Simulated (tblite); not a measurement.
```xyz
14
charge 0, multiplicity 2
Si    2.6672    0.0116   -0.1706
C     0.8381    0.0037   -0.0565
C     0.1073    1.2004    0.0677
C    -1.2653    1.1990    0.1614
C    -1.9525   -0.0087    0.1332
Cl   -3.6802   -0.0191    0.2458
C    -1.2641   -1.2101    0.0147
C     0.1083   -1.1998   -0.0781
H     3.3945    1.2634   -0.1730
H     3.3927   -1.2292   -0.3404
H     0.6365    2.1423    0.0902
H    -1.8112    2.1252    0.2567
H    -1.8092   -2.1414   -0.0038
H     0.6370   -2.1378   -0.1696
```

Describe the molecule in this file.

Formula C₆H₆ClSi. Its SMILES string is `[SiH2]c1ccc(Cl)cc1`. Independent rings (smallest set): 1 of 6 members, 1 of them aromatic. Among its groups: C–Cl bond, Si–H bond. It is an open-shell species. All atoms lie on one plane. Coordination: 1 Si trigonal planar; 6 C trigonal planar.

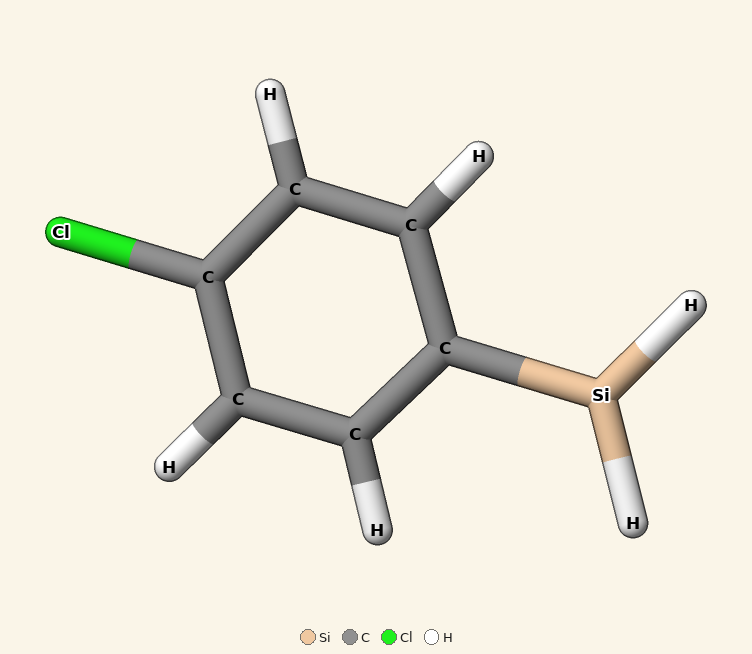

Source: calculation with tblite.

Timing: the GFN2-xTB harmonic vibrations run behind this (14 atoms in its input) took 0.35 s of wall time on one thread of AMD EPYC 9B45, with a peak memory of 0.18 GiB. The host was shared with other jobs.
